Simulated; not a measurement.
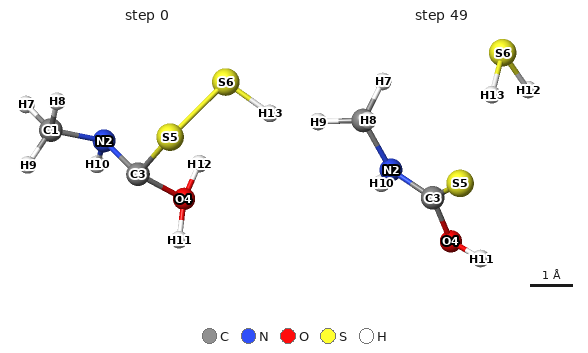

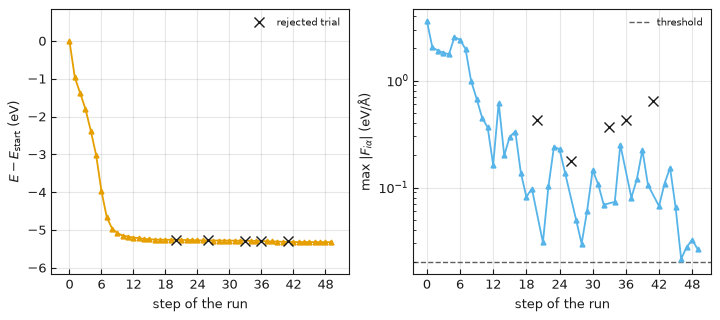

First and last geometry of a relaxation of C2H7NOS2, with the history of the run. The picture is a ball-and-stick view, seen at a tilt.

The run was meant to prepare an end point of a later path (hydrogen shift) calculation, from a guessed geometry; whether the relaxed structure still is that end point isn't judged here.

Computed with an electronic-structure code, RKS PBE-D4/def2-SVP. (no spin polarisation; force threshold 0.02 eV/Å; at most 50 steps)

> What do the curves and the structures tell?

The relaxation stopped without meeting its thresholds, so the last structure isn't shown to be converged. It used up its limit of 50 steps. The energy falls by 5.322 eV in 44 accepted moves (49 points after the start). Largest force component: 3.6 eV/Å at the start, 0.026 eV/Å at the end. The line search rejected the trial steps at points 20, 26, 33, 36, 41 of the run, counted from 0. The largest move after the best rigid fit is that of H12, 1.96 Å. By element the largest moves are H 1.96 Å, S 1.24 Å, O 1.20 Å, N 0.74 Å, C 0.56 Å. Some distances before and after: O4–H12 0.973 → 4.093 Å, S5–S6 2.070 → 3.794 Å, S6–H12 2.628 → 1.362 Å, C3–O4 1.494 → 1.354 Å. New bonds form: S6–H12 (2.63 → 1.36 Å). Bonds break: O4–H12 (0.97 → 4.09 Å), S5–S6 (2.07 → 3.79 Å). Bond angles that change, for instance: C1–N2–C3 110.4° → 125.2°, O4–C3–S5 107.6° → 121.9°, N2–C3–S5 115.2° → 126.8°. Cost: 2.6 min on 2 threads of Arm Neoverse V1, with other jobs on the host, peak memory 0.18 GiB.
